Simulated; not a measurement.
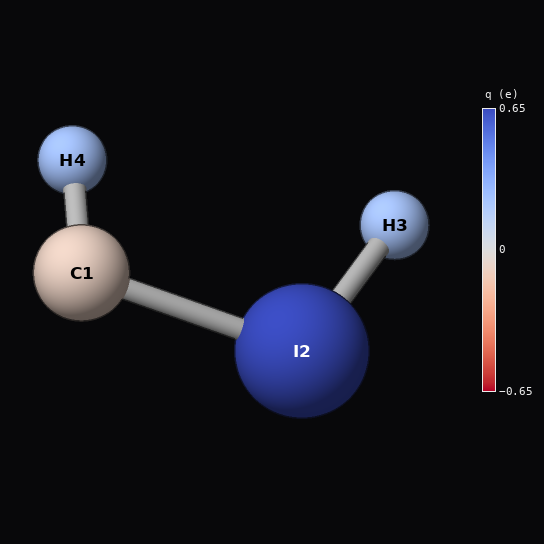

Atoms are coloured by their Mulliken charges. Charge +1, singlet. The geometry was computed by an optimisation with PBE0-D4/def2-TZVP. No frequency run is at hand to confirm it as a minimum. Method: RKS PBE0-D4/def2-TZVP, core potentials on I.

List the Mulliken charges.

| atom | value (e) |
| --- | --- |
| C1 | −0.09 |
| I2 | 0.65 |
| H3 | 0.22 |
| H4 | 0.22 |

Mulliken values depend strongly on the basis set and can even reverse the polarity of a bond.

The PBE0-D4/def2-TZVP run behind this (4 atoms in its input) took 7.5 s on 2 threads of Arm Neoverse V1. The host was shared with other jobs. The program was a development build.
